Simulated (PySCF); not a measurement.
# What a change does: NMR shielding calculation on C₂H₁₀O₂Si₃

System: C₂H₁₀O₂Si₃, SMILES CC(=O)[SiH2]O[SiH2][SiH3].
Method of run A: GIAO PBE0/pcSseg-1 NMR shielding, non-relativistic, gas phase (PySCF 2.14.0).

The geometry comes from this level: PBE0-D3(BJ)/def2-SVP. Text and figures count atoms from 1; the logs count them from 0 in places.

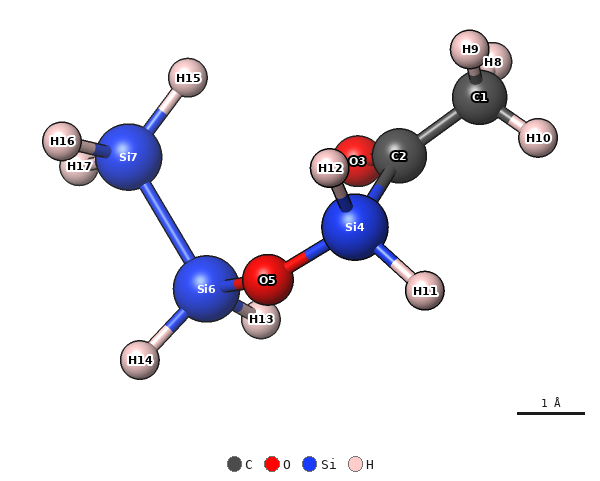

The structure as given in the input (ball-and-stick view, seen at a tilt; atoms are numbered from 1 in the order of the input). Bond lengths as drawn: C–C 1.50 Å, C–H 1.10 Å, C–O 1.22 Å, C–Si 1.94 Å, H–Si 1.49 to 1.50 Å, O–Si 1.64 to 1.68 Å and Si–Si 2.35 Å.

## Input file, run A
```
{"job": {"kind": "nmr", "xc": "PBE0", "basis": "pcSseg-1"}, "charge": 0, "multiplicity": 1}
C     -2.812258    -0.456425     0.769959
C     -1.450825    -0.312194     0.154537
O     -0.610194    -1.186018     0.235704
Si    -0.916222     1.276958    -0.813688
O      0.625580     0.988178    -1.307926
Si     1.840000    -0.165650    -1.209249
Si     2.655023    -0.360302     0.982745
H     -2.897400    -1.421697     1.288533
H     -2.993750     0.369753     1.477200
H     -3.585951    -0.379676    -0.011948
H     -1.826340     1.500551    -1.975530
H     -0.982014     2.461304     0.093746
H      1.404911    -1.472675    -1.782303
H      2.950262     0.354393    -2.067174
H      1.579221    -0.649263     1.977152
H      3.326865     0.919537     1.376241
H      3.676406    -1.454098     1.040304
```

The first line tells a small driver script what to run in PySCF; the rest is the geometry in Å.

Launched with:
```bash
OMP_NUM_THREADS=1 python <driver script> task.json out
```

Hardware: 1 CPU thread, shared host.

## Output (run A)
```
coarse grid: 15416 points
cycle   1  E = -1100.2706855724  dE =  4.734e-01  |g| = 1.024e+00  |ddm| = 3.671e+00
cycle   2  E = -1099.5878508879  dE =  6.828e-01  |g| = 2.115e+00  |ddm| = 2.776e+00
cycle   3  E = -1100.4596585921  dE = -8.718e-01  |g| = 2.132e-01  |ddm| = 2.217e+00
cycle   4  E = -1100.4660367195  dE = -6.378e-03  |g| = 1.338e-01  |ddm| = 2.389e-01
cycle   5  E = -1100.4691381002  dE = -3.101e-03  |g| = 2.993e-02  |ddm| = 1.099e-01
cycle   6  E = -1100.4693289332  dE = -1.908e-04  |g| = 5.771e-03  |ddm| = 3.013e-02
cycle   7  E = -1100.4693361503  dE = -7.217e-06  |g| = 1.209e-03  |ddm| = 6.306e-03
final grid: 134336 points
cycle   8  E = -1100.5291759534  dE =  2.442e-06  |g| = 1.371e-02  |ddm| = 1.897e-02
cycle   9  E = -1100.5290745530  dE =  1.014e-04  |g| = 2.701e-02  |ddm| = 2.663e-02
cycle  10  E = -1100.5292090273  dE = -1.345e-04  |g| = 2.233e-03  |ddm| = 1.923e-02
cycle  11  E = -1100.5292099829  dE = -9.556e-07  |g| = 4.608e-04  |ddm| = 1.947e-03
cycle  12  E = -1100.5292100186  dE = -3.575e-08  |g| = 1.306e-04  |ddm| = 4.600e-04
cycle  13  E = -1100.5292100224  dE = -3.725e-09  |g| = 2.105e-05  |ddm| = 1.177e-04
cycle  14  E = -1100.5292100225  dE = -1.035e-10  |g| = 5.208e-06  |ddm| = 2.777e-05
converged SCF energy = -1100.5292100225

GIAO shielding tensors (ppm)
atom      isotropic    diamagn.    paramagn.     s11        s22        s33       span
  0 C      148.554     253.375    -104.821    116.171    139.953    189.539     73.368
  1 C      -61.251     257.218    -318.469   -172.067   -112.038    100.354    272.421
  2 O     -501.147     406.431    -907.577  -1341.300   -509.012    346.872   1688.172
  3 Si     400.368     881.612    -481.244    344.516    366.171    490.417    145.902
  4 O      339.100     400.325     -61.224    272.282    360.798    384.222    111.940
  5 Si     369.800     878.538    -508.738    302.747    349.043    457.610    154.863
  6 Si     455.912     881.270    -425.358    442.267    457.314    468.156     25.889
  7 H       28.948      28.907       0.040     26.145     27.395     33.303      7.158
  8 H       28.813      29.479      -0.666     26.527     28.304     31.607      5.080
  9 H       28.850      28.318       0.532     26.250     28.245     32.056      5.806
 10 H       26.247      29.335      -3.088     22.573     25.193     30.975      8.402
 11 H       26.281      30.309      -4.027     22.797     25.289     30.757      7.960
 12 H       25.605      29.734      -4.129     22.769     24.045     30.002      7.233
 13 H       25.860      27.748      -1.888     22.264     24.913     30.403      8.139
 14 H       27.878      31.122      -3.243     24.558     27.165     31.911      7.353
 15 H       27.751      29.429      -1.679     24.890     25.612     32.750      7.860
 16 H       27.841      28.791      -0.950     25.064     25.364     33.093      8.029
```

For run B the input was changed thus:
```diff
-"xc": "PBE0"
+"xc": "HF"
+"pop": false
```

Predict how the results change.

The total energies belong to different methods, so their difference says nothing on which is more stable or more accurate. The HOMO goes from −7.15 to −10.44 eV. The LUMO goes from −1.39 to 2.83 eV. The dipole moment goes from 3.00 to 3.34 D. Of all shieldings, the largest change is that of Si6, by +47.6 ppm. The method changes from PBE0 to HF. The SCF takes 11 iterations against 14.

## Output (run B)
```
final grid: 134336 points
cycle   1  E = -1097.8541638969  dE =  5.222e-01  |g| = 9.065e-01  |ddm| = 3.573e+00
cycle   2  E = -1097.9679049072  dE = -1.137e-01  |g| = 7.258e-01  |ddm| = 1.097e+00
cycle   3  E = -1098.0631264061  dE = -9.522e-02  |g| = 8.580e-02  |ddm| = 5.536e-01
cycle   4  E = -1098.0664600972  dE = -3.334e-03  |g| = 3.538e-02  |ddm| = 1.501e-01
cycle   5  E = -1098.0668233737  dE = -3.633e-04  |g| = 1.086e-02  |ddm| = 5.596e-02
cycle   6  E = -1098.0668932137  dE = -6.984e-05  |g| = 5.565e-03  |ddm| = 2.390e-02
cycle   7  E = -1098.0669117400  dE = -1.853e-05  |g| = 1.967e-03  |ddm| = 1.435e-02
cycle   8  E = -1098.0669142142  dE = -2.474e-06  |g| = 5.627e-04  |ddm| = 4.620e-03
cycle   9  E = -1098.0669144250  dE = -2.108e-07  |g| = 1.315e-04  |ddm| = 1.219e-03
cycle  10  E = -1098.0669144365  dE = -1.156e-08  |g| = 2.908e-05  |ddm| = 3.471e-04
cycle  11  E = -1098.0669144372  dE = -7.121e-10  |g| = 8.852e-06  |ddm| = 9.442e-05
converged SCF energy = -1098.0669144372

GIAO shielding tensors (ppm)
atom      isotropic    diamagn.    paramagn.     s11        s22        s33       span
  0 C      158.334     249.671     -91.337    131.005    149.886    194.112     63.107
  1 C      -56.270     257.444    -313.714   -172.934   -116.976    121.099    294.033
  2 O     -507.077     406.728    -913.806  -1342.988   -562.181    383.938   1726.926
  3 Si     442.943     877.513    -434.570    398.621    416.469    513.740    115.119
  4 O      352.678     403.571     -50.894    306.545    363.367    388.121     81.576
  5 Si     417.377     874.959    -457.581    362.720    406.437    482.975    120.255
  6 Si     482.539     877.795    -395.257    467.910    485.104    494.602     26.691
  7 H       29.186      28.670       0.516     25.603     27.930     34.024      8.421
  8 H       29.366      29.257       0.109     26.798     28.510     32.790      5.992
  9 H       29.401      28.269       1.132     26.514     28.474     33.214      6.700
 10 H       27.242      29.519      -2.277     23.546     26.066     32.114      8.568
 11 H       27.284      30.430      -3.146     23.792     26.210     31.850      8.059
 12 H       26.698      29.993      -3.295     23.949     25.056     31.089      7.141
 13 H       26.945      28.247      -1.302     23.383     25.764     31.689      8.306
 14 H       28.443      31.344      -2.902     24.966     27.795     32.567      7.601
 15 H       28.368      29.779      -1.411     25.439     26.182     33.482      8.043
 16 H       28.430      29.180      -0.750     25.598     25.910     33.782      8.185
```

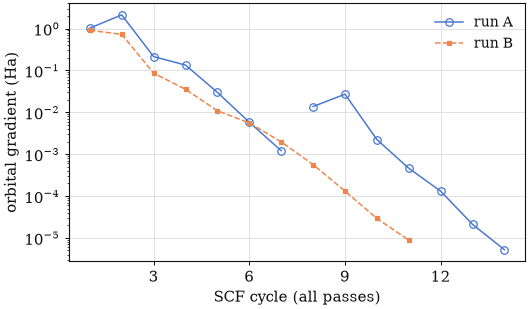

Convergence of the two runs: orbital gradient against the SCF cycle. A break in a curve parts two SCF passes (coarse and final grid). Run A takes 14 cycles in all, and run B takes 11.

## The two runs side by side

```csv
quantity,run A,run B
outcome,converged,converged
total energy (hartree),−1100.529210,−1098.066914
HOMO (eV),−7.15,−10.44
LUMO (eV),−1.39,2.83
dipole moment (D),3.00,3.34
shielding of C1 (ppm),148.6,158.3
shielding of C2 (ppm),−61.3,−56.3
shielding of O3 (ppm),−501.1,−507.1
shielding of Si4 (ppm),400.4,442.9
shielding of O5 (ppm),339.1,352.7
shielding of Si6 (ppm),369.8,417.4
shielding of Si7 (ppm),455.9,482.5
SCF iterations,14,11
basis functions,190,190
wall time (shared host),33 s,15 s
```

Hardware for the timed runs behind this: one thread of Arm Neoverse V2. The machines were shared with other jobs.
